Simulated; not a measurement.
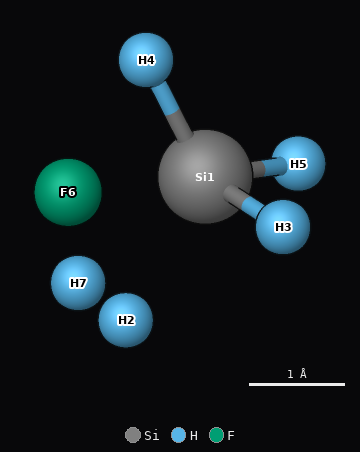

Figure 1. The input geometry (ball-and-stick view, seen at a tilt; atoms are numbered from 1 in the order of the input). Bond lengths as drawn: H–Si 1.48 to 1.50 Å.

SiH₅F: molecular dynamics (part 1 of 3)

- system: SiH₅F
- method: RKS B3LYP-D4/def2-SVP

It belongs to a series of runs on one base structure; here: dynamics from the highest image of the converged band. Figures and captions count atoms from 1; the log counts them from 0 in places.

### Log
```
Engine: dft, aarch64-unknown-linux-gnu
Functional definition: B3LYP
  parameter a0 = 0.2
  parameter ax = 0.72
  parameter ac = 0.81
  exchange = (1 - a0 - ax)*slater_x + ax*b88_x + a0*exact_x
  correlation = (1 - ac)*vwn_rpa_c + ac*lyp_c
588 factors; integrals over basis functions are off by at most 3.9e-4 eV
mean field evaluation 1: about -10668.7710 eV, gradient 2.8e1 eV
mean field evaluation 2: about -10666.2344 eV, gradient 5.0e1 eV
mean field evaluation 4: about -10670.0562 eV, gradient 5.5e-1 eV
mean field evaluation 8: about -10670.0617 eV, gradient 4.1e-3 eV
mean field -10670.06173033 eV, -392.1175361622 hartree, gradient 7.1e-5 eV, S^2 0.000000; 0 other end points of the search recorded, 0 dependent functions left out
the calculation of the forces begins
reference -10670.06193696 eV, -392.1175437555 hartree; 14, 14 occupied and 43, 43 virtual orbitals, 588 factors
md step     0: t =     0.00 fs  T =   300.0 K  F+E_penalty+E_count = -10670.18312551 eV  E_kin = 0.193890 eV  conserved = -10669.98923551 eV  (22 SCF iters)
these checks for a lower state are left out or cut short: starts, cluster_reference, orbital_swaps, neighbouring_geometries, increment
588 factors; integrals over basis functions are off by at most 3.7e-4 eV
mean field evaluation 16: about -10670.0600 eV, gradient 2.3e-2 eV
mean field -10670.05998331 eV, -392.1174719601 hartree, gradient 1.7e-5 eV, S^2 0.000000; 0 other end points of the search recorded, 0 dependent functions left out
the calculation of the forces begins
reference -10670.06018949 eV, -392.1174795373 hartree; 14, 14 occupied and 43, 43 virtual orbitals, 588 factors
md step     1: t =     0.50 fs  T =   296.9 K  F+E_penalty+E_count = -10670.18109350 eV  E_kin = 0.191882 eV  conserved = -10669.98921183 eV  (22 SCF iters, 3 dispersion substeps)
[... from here on the SCF iterations and repeated set-up lines of each step are left out, up to the last step ...]
md step     2: t =     1.00 fs  T =   288.1 K  F+E_penalty+E_count = -10670.17533868 eV  E_kin = 0.186186 eV  conserved = -10669.98915246 eV  (22 SCF iters, 3 dispersion substeps)
md step     3: t =     1.50 fs  T =   275.0 K  F+E_penalty+E_count = -10670.16677343 eV  E_kin = 0.177706 eV  conserved = -10669.98906721 eV  (22 SCF iters, 3 dispersion substeps)
md step     4: t =     2.00 fs  T =   259.6 K  F+E_penalty+E_count = -10670.15672368 eV  E_kin = 0.167755 eV  conserved = -10669.98896903 eV  (22 SCF iters, 3 dispersion substeps)
md step     5: t =     2.50 fs  T =   244.2 K  F+E_penalty+E_count = -10670.14672279 eV  E_kin = 0.157849 eV  conserved = -10669.98887330 eV  (22 SCF iters, 3 dispersion substeps)
md step     6: t =     3.00 fs  T =   231.3 K  F+E_penalty+E_count = -10670.13827498 eV  E_kin = 0.149481 eV  conserved = -10669.98879359 eV  (22 SCF iters, 3 dispersion substeps)
md step     7: t =     3.50 fs  T =   222.7 K  F+E_penalty+E_count = -10670.13264304 eV  E_kin = 0.143905 eV  conserved = -10669.98873846 eV  (22 SCF iters, 3 dispersion substeps)
md step     8: t =     4.00 fs  T =   219.7 K  F+E_penalty+E_count = -10670.13070896 eV  E_kin = 0.141998 eV  conserved = -10669.98871056 eV  (22 SCF iters, 3 dispersion substeps)
md step     9: t =     4.50 fs  T =   223.2 K  F+E_penalty+E_count = -10670.13293259 eV  E_kin = 0.144227 eV  conserved = -10669.98870603 eV  (22 SCF iters, 3 dispersion substeps)
md step    10: t =     5.00 fs  T =   233.2 K  F+E_penalty+E_count = -10670.13940900 eV  E_kin = 0.150692 eV  conserved = -10669.98871689 eV  (22 SCF iters, 3 dispersion substeps)
md step    11: t =     5.50 fs  T =   249.5 K  F+E_penalty+E_count = -10670.14999197 eV  E_kin = 0.161258 eV  conserved = -10669.98873412 eV  (22 SCF iters, 3 dispersion substeps)
md step    12: t =     6.00 fs  T =   271.8 K  F+E_penalty+E_count = -10670.16443448 eV  E_kin = 0.175683 eV  conserved = -10669.98875187 eV  (23 SCF iters, 3 dispersion substeps)
md step    13: t =     6.50 fs  T =   299.7 K  F+E_penalty+E_count = -10670.18249147 eV  E_kin = 0.193722 eV  conserved = -10669.98876951 eV  (23 SCF iters, 3 dispersion substeps)
md step    14: t =     7.00 fs  T =   332.9 K  F+E_penalty+E_count = -10670.20394619 eV  E_kin = 0.215153 eV  conserved = -10669.98879291 eV  (23 SCF iters, 3 dispersion substeps)
md step    15: t =     7.50 fs  T =   370.9 K  F+E_penalty+E_count = -10670.22854420 eV  E_kin = 0.239711 eV  conserved = -10669.98883334 eV  (23 SCF iters, 3 dispersion substeps)
md step    16: t =     8.00 fs  T =   413.0 K  F+E_penalty+E_count = -10670.25585174 eV  E_kin = 0.266949 eV  conserved = -10669.98890313 eV  (23 SCF iters, 3 dispersion substeps)
md step    17: t =     8.50 fs  T =   458.1 K  F+E_penalty+E_count = -10670.28510188 eV  E_kin = 0.296094 eV  conserved = -10669.98900742 eV  (22 SCF iters, 3 dispersion substeps)
md step    18: t =     9.00 fs  T =   504.4 K  F+E_penalty+E_count = -10670.31515307 eV  E_kin = 0.326021 eV  conserved = -10669.98913223 eV  (22 SCF iters, 3 dispersion substeps)
md step    19: t =     9.50 fs  T =   550.1 K  F+E_penalty+E_count = -10670.34473383 eV  E_kin = 0.355504 eV  conserved = -10669.98922978 eV  (21 SCF iters, 3 dispersion substeps)
md step    20: t =    10.00 fs  T =   594.0 K  F+E_penalty+E_count = -10670.37312429 eV  E_kin = 0.383895 eV  conserved = -10669.98922893 eV  (22 SCF iters, 3 dispersion substeps)
md step    21: t =    10.50 fs  T =   637.6 K  F+E_penalty+E_count = -10670.40112786 eV  E_kin = 0.412052 eV  conserved = -10669.98907614 eV  (21 SCF iters, 3 dispersion substeps)
md step    22: t =    11.00 fs  T =   685.2 K  F+E_penalty+E_count = -10670.43168336 eV  E_kin = 0.442872 eV  conserved = -10669.98881129 eV  (22 SCF iters, 3 dispersion substeps)
md step    23: t =    11.50 fs  T =   743.4 K  F+E_penalty+E_count = -10670.46909193 eV  E_kin = 0.480491 eV  conserved = -10669.98860133 eV  (22 SCF iters, 3 dispersion substeps)
md step    24: t =    12.00 fs  T =   816.7 K  F+E_penalty+E_count = -10670.51650729 eV  E_kin = 0.527862 eV  conserved = -10669.98864521 eV  (21 SCF iters, 3 dispersion substeps)
md step    25: t =    12.50 fs  T =   903.8 K  F+E_penalty+E_count = -10670.57312642 eV  E_kin = 0.584132 eV  conserved = -10669.98899425 eV  (21 SCF iters, 3 dispersion substeps)
md step    26: t =    13.00 fs  T =   996.6 K  F+E_penalty+E_count = -10670.63358536 eV  E_kin = 0.644107 eV  conserved = -10669.98947841 eV  (22 SCF iters, 3 dispersion substeps)
md step    27: t =    13.50 fs  T =  1084.1 K  F+E_penalty+E_count = -10670.69051344 eV  E_kin = 0.700671 eV  conserved = -10669.98984239 eV  (21 SCF iters, 3 dispersion substeps)
md step    28: t =    14.00 fs  T =  1158.0 K  F+E_penalty+E_count = -10670.73835520 eV  E_kin = 0.748426 eV  conserved = -10669.98992876 eV  (22 SCF iters, 3 dispersion substeps)
md step    29: t =    14.50 fs  T =  1216.2 K  F+E_penalty+E_count = -10670.77577443 eV  E_kin = 0.786025 eV  conserved = -10669.98974898 eV  (22 SCF iters, 3 dispersion substeps)
md step    30: t =    15.00 fs  T =  1262.8 K  F+E_penalty+E_count = -10670.80557005 eV  E_kin = 0.816147 eV  conserved = -10669.98942336 eV  (22 SCF iters, 3 dispersion substeps)
md step    31: t =    15.50 fs  T =  1305.6 K  F+E_penalty+E_count = -10670.83288039 eV  E_kin = 0.843787 eV  conserved = -10669.98909353 eV  (22 SCF iters, 3 dispersion substeps)
md step    32: t =    16.00 fs  T =  1352.4 K  F+E_penalty+E_count = -10670.86295181 eV  E_kin = 0.874077 eV  conserved = -10669.98887459 eV  (21 SCF iters, 3 dispersion substeps)
md step    33: t =    16.50 fs  T =  1408.7 K  F+E_penalty+E_count = -10670.89928139 eV  E_kin = 0.910442 eV  conserved = -10669.98883911 eV  (20 SCF iters, 3 dispersion substeps)
md step    34: t =    17.00 fs  T =  1475.2 K  F+E_penalty+E_count = -10670.94242606 eV  E_kin = 0.953410 eV  conserved = -10669.98901615 eV  (21 SCF iters, 3 dispersion substeps)
md step    35: t =    17.50 fs  T =  1547.5 K  F+E_penalty+E_count = -10670.98955641 eV  E_kin = 1.000177 eV  conserved = -10669.98937954 eV  (21 SCF iters, 3 dispersion substeps)
md step    36: t =    18.00 fs  T =  1617.1 K  F+E_penalty+E_count = -10671.03493696 eV  E_kin = 1.045111 eV  conserved = -10669.98982642 eV  (21 SCF iters, 3 dispersion substeps)
md step    37: t =    18.50 fs  T =  1673.3 K  F+E_penalty+E_count = -10671.07164657 eV  E_kin = 1.081485 eV  conserved = -10669.99016155 eV  (21 SCF iters, 3 dispersion substeps)
md step    38: t =    19.00 fs  T =  1709.0 K  F+E_penalty+E_count = -10671.09464690 eV  E_kin = 1.104496 eV  conserved = -10669.99015077 eV  (21 SCF iters, 3 dispersion substeps)
md step    39: t =    19.50 fs  T =  1724.5 K  F+E_penalty+E_count = -10671.10425244 eV  E_kin = 1.114562 eV  conserved = -10669.98969009 eV  (21 SCF iters, 3 dispersion substeps)
md step    40: t =    20.00 fs  T =  1730.5 K  F+E_penalty+E_count = -10671.10744573 eV  E_kin = 1.118443 eV  conserved = -10669.98900301 eV  (20 SCF iters, 3 dispersion substeps)
md step    41: t =    20.50 fs  T =  1741.9 K  F+E_penalty+E_count = -10671.11435633 eV  E_kin = 1.125765 eV  conserved = -10669.98859135 eV  (21 SCF iters, 3 dispersion substeps)
md step    42: t =    21.00 fs  T =  1767.3 K  F+E_penalty+E_count = -10671.13097939 eV  E_kin = 1.142182 eV  conserved = -10669.98879765 eV  (21 SCF iters, 3 dispersion substeps)
md step    43: t =    21.50 fs  T =  1802.4 K  F+E_penalty+E_count = -10671.15434464 eV  E_kin = 1.164908 eV  conserved = -10669.98943642 eV  (20 SCF iters, 3 dispersion substeps)
md step    44: t =    22.00 fs  T =  1833.8 K  F+E_penalty+E_count = -10671.17515832 eV  E_kin = 1.185163 eV  conserved = -10669.98999578 eV  (20 SCF iters, 3 dispersion substeps)
md step    45: t =    22.50 fs  T =  1849.1 K  F+E_penalty+E_count = -10671.18517644 eV  E_kin = 1.195049 eV  conserved = -10669.99012757 eV  (21 SCF iters, 3 dispersion substeps)
md step    46: t =    23.00 fs  T =  1845.3 K  F+E_penalty+E_count = -10671.18246091 eV  E_kin = 1.192619 eV  conserved = -10669.98984239 eV  (22 SCF iters, 3 dispersion substeps)
md step    47: t =    23.50 fs  T =  1829.0 K  F+E_penalty+E_count = -10671.17145706 eV  E_kin = 1.182096 eV  conserved = -10669.98936153 eV  (22 SCF iters, 3 dispersion substeps)
md step    48: t =    24.00 fs  T =  1811.6 K  F+E_penalty+E_count = -10671.15975834 eV  E_kin = 1.170843 eV  conserved = -10669.98891563 eV  (22 SCF iters, 3 dispersion substeps)
md step    49: t =    24.50 fs  T =  1803.9 K  F+E_penalty+E_count = -10671.15449328 eV  E_kin = 1.165837 eV  conserved = -10669.98865642 eV  (22 SCF iters, 3 dispersion substeps)
md step    50: t =    25.00 fs  T =  1812.1 K  F+E_penalty+E_count = -10671.15983457 eV  E_kin = 1.171184 eV  conserved = -10669.98865082 eV  (22 SCF iters, 3 dispersion substeps)
md step    51: t =    25.50 fs  T =  1836.5 K  F+E_penalty+E_count = -10671.17584389 eV  E_kin = 1.186945 eV  conserved = -10669.98889868 eV  (21 SCF iters, 3 dispersion substeps)
md step    52: t =    26.00 fs  T =  1870.9 K  F+E_penalty+E_count = -10671.19847175 eV  E_kin = 1.209138 eV  conserved = -10669.98933340 eV  (21 SCF iters, 3 dispersion substeps)
md step    53: t =    26.50 fs  T =  1904.6 K  F+E_penalty+E_count = -10671.22072300 eV  E_kin = 1.230923 eV  conserved = -10669.98980034 eV  (22 SCF iters, 3 dispersion substeps)
md step    54: t =    27.00 fs  T =  1926.6 K  F+E_penalty+E_count = -10671.23520879 eV  E_kin = 1.245149 eV  conserved = -10669.99006010 eV  (21 SCF iters, 3 dispersion substeps)
md step    55: t =    27.50 fs  T =  1931.0 K  F+E_penalty+E_count = -10671.23789339 eV  E_kin = 1.248011 eV  conserved = -10669.98988238 eV  (20 SCF iters, 3 dispersion substeps)
md step    56: t =    28.00 fs  T =  1922.0 K  F+E_penalty+E_count = -10671.23145648 eV  E_kin = 1.242198 eV  conserved = -10669.98925819 eV  (21 SCF iters, 3 dispersion substeps)
md step    57: t =    28.50 fs  T =  1913.3 K  F+E_penalty+E_count = -10671.22514652 eV  E_kin = 1.236583 eV  conserved = -10669.98856355 eV  (22 SCF iters, 3 dispersion substeps)
md step    58: t =    29.00 fs  T =  1919.8 K  F+E_penalty+E_count = -10671.22911174 eV  E_kin = 1.240769 eV  conserved = -10669.98834227 eV  (22 SCF iters, 3 dispersion substeps)
md step    59: t =    29.50 fs  T =  1946.1 K  F+E_penalty+E_count = -10671.24657437 eV  E_kin = 1.257796 eV  conserved = -10669.98877828 eV  (21 SCF iters, 3 dispersion substeps)
md step    60: t =    30.00 fs  T =  1983.2 K  F+E_penalty+E_count = -10671.27122552 eV  E_kin = 1.281733 eV  conserved = -10669.98949249 eV  (22 SCF iters, 3 dispersion substeps)
md step    61: t =    30.50 fs  T =  2015.5 K  F+E_penalty+E_count = -10671.29259817 eV  E_kin = 1.302645 eV  conserved = -10669.98995365 eV  (22 SCF iters, 3 dispersion substeps)
md step    62: t =    31.00 fs  T =  2032.9 K  F+E_penalty+E_count = -10671.30380902 eV  E_kin = 1.313870 eV  conserved = -10669.98993917 eV  (22 SCF iters, 3 dispersion substeps)
md step    63: t =    31.50 fs  T =  2035.4 K  F+E_penalty+E_count = -10671.30508023 eV  E_kin = 1.315506 eV  conserved = -10669.98957405 eV  (22 SCF iters, 3 dispersion substeps)
md step    64: t =    32.00 fs  T =  2031.6 K  F+E_penalty+E_count = -10671.30210353 eV  E_kin = 1.312991 eV  conserved = -10669.98911241 eV  (22 SCF iters, 3 dispersion substeps)
md step    65: t =    32.50 fs  T =  2032.3 K  F+E_penalty+E_count = -10671.30221526 eV  E_kin = 1.313452 eV  conserved = -10669.98876305 eV  (25 SCF iters, 3 dispersion substeps)
md step    66: t =    33.00 fs  T =  2046.1 K  F+E_penalty+E_count = -10671.31104258 eV  E_kin = 1.322400 eV  conserved = -10669.98864304 eV  (22 SCF iters, 3 dispersion substeps)
md step    67: t =    33.50 fs  T =  2076.1 K  F+E_penalty+E_count = -10671.33054083 eV  E_kin = 1.341752 eV  conserved = -10669.98878873 eV  (22 SCF iters, 3 dispersion substeps)
md step    68: t =    34.00 fs  T =  2118.5 K  F+E_penalty+E_count = -10671.35835737 eV  E_kin = 1.369188 eV  conserved = -10669.98916987 eV  (21 SCF iters, 3 dispersion substeps)
md step    69: t =    34.50 fs  T =  2164.1 K  F+E_penalty+E_count = -10671.38835773 eV  E_kin = 1.398678 eV  conserved = -10669.98967934 eV  (20 SCF iters, 3 dispersion substeps)
md step    70: t =    35.00 fs  T =  2200.7 K  F+E_penalty+E_count = -10671.41243565 eV  E_kin = 1.422318 eV  conserved = -10669.99011747 eV  (21 SCF iters, 3 dispersion substeps)
md step    71: t =    35.50 fs  T =  2218.1 K  F+E_penalty+E_count = -10671.42375038 eV  E_kin = 1.433528 eV  conserved = -10669.99022278 eV  (21 SCF iters, 3 dispersion substeps)
md step    72: t =    36.00 fs  T =  2214.0 K  F+E_penalty+E_count = -10671.42072157 eV  E_kin = 1.430896 eV  conserved = -10669.98982521 eV  (21 SCF iters, 3 dispersion substeps)
md step    73: t =    36.50 fs  T =  2197.6 K  F+E_penalty+E_count = -10671.40936691 eV  E_kin = 1.420286 eV  conserved = -10669.98908109 eV  (22 SCF iters, 3 dispersion substeps)
md step    74: t =    37.00 fs  T =  2185.0 K  F+E_penalty+E_count = -10671.40069963 eV  E_kin = 1.412189 eV  conserved = -10669.98851030 eV  (22 SCF iters, 3 dispersion substeps)
md step    75: t =    37.50 fs  T =  2188.6 K  F+E_penalty+E_count = -10671.40306883 eV  E_kin = 1.414489 eV  conserved = -10669.98857999 eV  (22 SCF iters, 3 dispersion substeps)
md step    76: t =    38.00 fs  T =  2206.8 K  F+E_penalty+E_count = -10671.41548556 eV  E_kin = 1.426273 eV  conserved = -10669.98921302 eV  (21 SCF iters, 3 dispersion substeps)
md step    77: t =    38.50 fs  T =  2226.3 K  F+E_penalty+E_count = -10671.42871325 eV  E_kin = 1.438838 eV  conserved = -10669.98987485 eV  (21 SCF iters, 3 dispersion substeps)
md step    78: t =    39.00 fs  T =  2232.4 K  F+E_penalty+E_count = -10671.43291588 eV  E_kin = 1.442794 eV  conserved = -10669.99012217 eV  (21 SCF iters, 3 dispersion substeps)
md step    79: t =    39.50 fs  T =  2219.4 K  F+E_penalty+E_count = -10671.42429859 eV  E_kin = 1.434396 eV  conserved = -10669.98990226 eV  (21 SCF iters, 3 dispersion substeps)
md step    80: t =    40.00 fs  T =  2192.1 K  F+E_penalty+E_count = -10671.40617723 eV  E_kin = 1.416745 eV  conserved = -10669.98943242 eV  (21 SCF iters, 3 dispersion substeps)
md step    81: t =    40.50 fs  T =  2161.4 K  F+E_penalty+E_count = -10671.38586882 eV  E_kin = 1.396902 eV  conserved = -10669.98896714 eV  (22 SCF iters, 3 dispersion substeps)
md step    82: t =    41.00 fs  T =  2138.4 K  F+E_penalty+E_count = -10671.37074515 eV  E_kin = 1.382065 eV  conserved = -10669.98868022 eV  (22 SCF iters, 3 dispersion substeps)
md step    83: t =    41.50 fs  T =  2130.2 K  F+E_penalty+E_count = -10671.36538424 eV  E_kin = 1.376732 eV  conserved = -10669.98865257 eV  (22 SCF iters, 3 dispersion substeps)
md step    84: t =    42.00 fs  T =  2137.2 K  F+E_penalty+E_count = -10671.37018026 eV  E_kin = 1.381288 eV  conserved = -10669.98889238 eV  (22 SCF iters, 3 dispersion substeps)
md step    85: t =    42.50 fs  T =  2153.6 K  F+E_penalty+E_count = -10671.38121569 eV  E_kin = 1.391881 eV  conserved = -10669.98933494 eV  (22 SCF iters, 3 dispersion substeps)
md step    86: t =    43.00 fs  T =  2168.6 K  F+E_penalty+E_count = -10671.39137842 eV  E_kin = 1.401553 eV  conserved = -10669.98982535 eV  (21 SCF iters, 3 dispersion substeps)
md step    87: t =    43.50 fs  T =  2170.5 K  F+E_penalty+E_count = -10671.39293296 eV  E_kin = 1.402816 eV  conserved = -10669.99011701 eV  (21 SCF iters, 3 dispersion substeps)
md step    88: t =    44.00 fs  T =  2153.0 K  F+E_penalty+E_count = -10671.38141135 eV  E_kin = 1.391452 eV  conserved = -10669.98995891 eV  (21 SCF iters, 3 dispersion substeps)
md step    89: t =    44.50 fs  T =  2119.7 K  F+E_penalty+E_count = -10671.35929213 eV  E_kin = 1.369974 eV  conserved = -10669.98931770 eV  (21 SCF iters, 3 dispersion substeps)
md step    90: t =    45.00 fs  T =  2085.1 K  F+E_penalty+E_count = -10671.33619211 eV  E_kin = 1.347627 eV  conserved = -10669.98856477 eV  (22 SCF iters, 3 dispersion substeps)
md step    91: t =    45.50 fs  T =  2065.5 K  F+E_penalty+E_count = -10671.32319495 eV  E_kin = 1.334916 eV  conserved = -10669.98827942 eV  (22 SCF iters, 3 dispersion substeps)
md step    92: t =    46.00 fs  T =  2066.8 K  F+E_penalty+E_count = -10671.32447721 eV  E_kin = 1.335788 eV  conserved = -10669.98868899 eV  (22 SCF iters, 3 dispersion substeps)
md step    93: t =    46.50 fs  T =  2080.6 K  F+E_penalty+E_count = -10671.33408286 eV  E_kin = 1.344665 eV  conserved = -10669.98941752 eV  (22 SCF iters, 3 dispersion substeps)
```

The B3LYP-D4/def2-SVP dynamics run behind this (7 atoms in its input) took 3.6 min (wall time) on one thread of Arm Neoverse V1, with a peak memory of 0.1 GiB. Launch command: `dft run input.yaml --threads 1 --pin off --max-ram 2048MiB --backend cpu --events-out ev --progress --plain --runs-dir out`. The host was shared, and the program was a development build.
